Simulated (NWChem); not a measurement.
# C3H6O2 (ethyl formate) at PBE/6-31++G(d,p) (spherical functions)

What is the electronic atomisation energy of C3H6O2 (ethyl formate) at PBE/6-31++G** (spherical functions)? 

Program for the calculation: NWChem 7.3.0.

## Step 1: The molecule

The species is C3H6O2 (11 atoms), typed as a singlet with charge 0. SMILES: `CCOC=O`. The shape is that of a PBE0-D4/def2-TZVP optimisation.

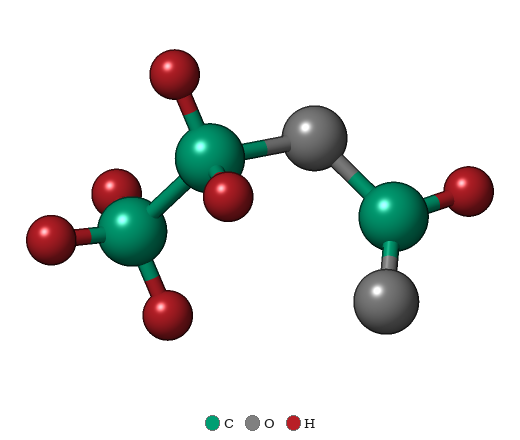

Viewed from a chosen angle; carbon teal, oxygen grey, hydrogen red.

## Step 2: The energy at PBE/6-31++G(d,p) (spherical functions) (run 1)

File c3h6o2.nw:

```
start c3h6o2
title "C3H6O2 PBE"
memory stack 880 mb heap 220 mb global 1100 mb
charge 0

geometry units angstrom noautosym nocenter noautoz
C     -0.299500    -0.524900     1.232400
C      0.160800     0.664100     0.426200
O     -0.490700     0.711500    -0.855000
C      0.057300    -0.014800    -1.824100
O      1.038300    -0.694200    -1.733000
H      0.156600    -0.494600     2.224600
H     -0.004700    -1.457900     0.750600
H     -1.384300    -0.515300     1.354300
H      1.240500     0.642300     0.270000
H     -0.114700     1.603600     0.905800
H     -0.534200     0.107100    -2.743600
end

basis spherical bse
* library 6-31++G**
end

dft
xc xpbe96 cpbe96
grid fine
convergence energy 1e-08
maxiter 100
mulliken
print low
end

task dft energy
```

Run with:

```sh
$ nwchem c3h6o2.nw > c3h6o2.out
```

What it wrote (excerpt; [...] marks lines left out):

```text
[...]
 d= 0,ls=0.0,diis     1   -267.9366764097 -4.49D+02  1.96D-02  1.27D+00     4.7
[...]
 d= 0,ls=0.0,diis    12   -268.0788267471 -8.55D-10  9.46D-08  2.55D-10    44.2
         Total DFT energy =     -268.078826747061
      One electron energy =     -723.798955780540
           Coulomb energy =      309.677725729844
    Exchange-Corr. energy =      -35.361367782073
 Nuclear repulsion energy =      181.403771085708
[...]
      Total Density - Mulliken Population Analysis
     ---------------------------------------------
    Atom       Charge   Shell Charges
 -----------   ------   -------------------------------------------------------
    1 C    6     6.55   2.00  0.66  2.14  0.65  0.95  0.07  0.06  0.03
    2 C    6     6.22   2.00  0.67  2.06  0.57  0.73  0.07  0.06  0.06
    3 O    8     8.16   2.00  0.91  2.91  0.94  1.53 -0.13 -0.03  0.03
    4 C    6     5.79   2.00  0.70  1.99  0.40  0.45  0.08  0.06  0.12
    5 O    8     8.39   2.00  0.92  2.88  0.98  1.45  0.03  0.10  0.03
    6 H    1     0.83   0.52  0.29  0.01  0.01
    7 H    1     0.79   0.52  0.27 -0.02  0.01
    8 H    1     0.81   0.53  0.28 -0.01  0.01
    9 H    1     0.81   0.53  0.27 -0.01  0.01
   10 H    1     0.80   0.54  0.28 -0.02  0.01
[...]
```

Wall time 45 s (1 thread of AMD EPYC 7R43 (Zen 3), shared host); peak memory 0.11 GiB.

## Step 3: The C atom, same level (run 2)

File run.xyz:

```xyz
1
C PBE
C      0.000000     0.000000     0.000000
```

File run.nw:

```
echo
start run
title "C PBE"
memory total 2200 mb
geometry units angstrom noautosym nocenter noautoz
  load run.xyz
end
basis spherical bse
  * library 6-31++G**
end
dft
  xc xpbe96 cpbe96
  mult 3
  grid fine
  convergence energy 1e-08
  maxiter 100
  mulliken
  noprint "final vectors analysis"
end
task dft energy
```

Run with:

```sh
$ nwchem run.nw > run.out
```

What it wrote (excerpt; [...] marks lines left out):

```text
[...]
          Wavefunction type:  spin polarized.
          No. of atoms     :     1
          No. of electrons :     6
[...]
          Charge           :     0
          Spin multiplicity:     3
[...]
          AO basis - number of functions:    18
[...]
              XC Information
              --------------
          PerdewBurkeErnzerhof Exchange Functional  1.000
            Perdew 1991 LDA Correlation Functional  1.000 local
           PerdewBurkeErnz. Correlation Functional  1.000 non-local
[...]
 d= 0,ls=0.0,diis     1    -37.7363315282 -3.77D+01  2.85D-02  8.02D-02     0.1
[...]
 d= 0,ls=0.0,diis     6    -37.7872171173 -6.43D-11  1.03D-07  2.44D-12     0.3
[...]
         Total DFT energy =      -37.787217117303
      One electron energy =      -50.404941750992
           Coulomb energy =       17.777237906711
    Exchange-Corr. energy =       -5.159513273022
 Nuclear repulsion energy =        0.000000000000
[...]
      Total Density - Mulliken Population Analysis
     ---------------------------------------------
    Atom       Charge   Shell Charges
 -----------   ------   -------------------------------------------------------
    1 C    6     6.00   2.00  0.90  1.20  1.05  0.70  0.05  0.10  0.00
     --------------------------------------------
      Spin Density - Mulliken Population Analysis
     --------------------------------------------
    Atom       Charge   Shell Charges
 -----------   ------   -------------------------------------------------------
    1 C    6     2.00   0.00  0.04  1.20 -0.02  0.70 -0.02  0.10 -0.00
[...]
      <S2> =      2.0020 (Exact =     2.0000)
[...]
```

Run time: 0.86 s. Hardware: 1 thread of AMD EPYC 7R43 (Zen 3), shared host; peak memory 0.1 GiB.

Run 3 isn't shown in full; the table further down has it.

## Step 4: The O atom (run 4)

File struct.nw:

```
start struct
memory total 2200 mb
charge 0

geometry units atomic noautosym nocenter noautoz
  O      0.00000000     0.00000000     0.00000000
end

basis "ao basis" spherical bse
  * library 6-31++G**
end

dft
  xc xpbe96 cpbe96
  mult 3
  grid fine
  convergence energy 1e-08
  iterations 100
  mulliken
  noprint "final vectors analysis"
end

task dft
```

Run the same way, it converges to -74.98055 Eh (log not shown).

## Step 5: Overview of the runs

```
run                                 level  partner  energy (Eh)  wall time
  1   PBE/6-31++G** (spherical functions)     base  -268.078827       45 s
  2  UPBE/6-31++G** (spherical functions)    atoms   -37.787217     0.86 s
  3  UPBE/6-31++G** (spherical functions)    atoms    -0.499187     0.72 s
  4  UPBE/6-31++G** (spherical functions)    atoms   -74.980551     0.86 s
```

## Step 6: What came out

Level: PBE/6-31++G** (spherical functions).

```
                     quantity         value
         O atom: total energy  -74.98055 Eh
                 O atom: ⟨S²⟩         2.003
electronic atomisation energy     47.918 eV
```

In words: Taking the molecule apart into free atoms costs 47.92 eV (4623 kJ/mol), before zero-point energy and without spin-orbit coupling. All runs together took 47 s, the longest 45 s.
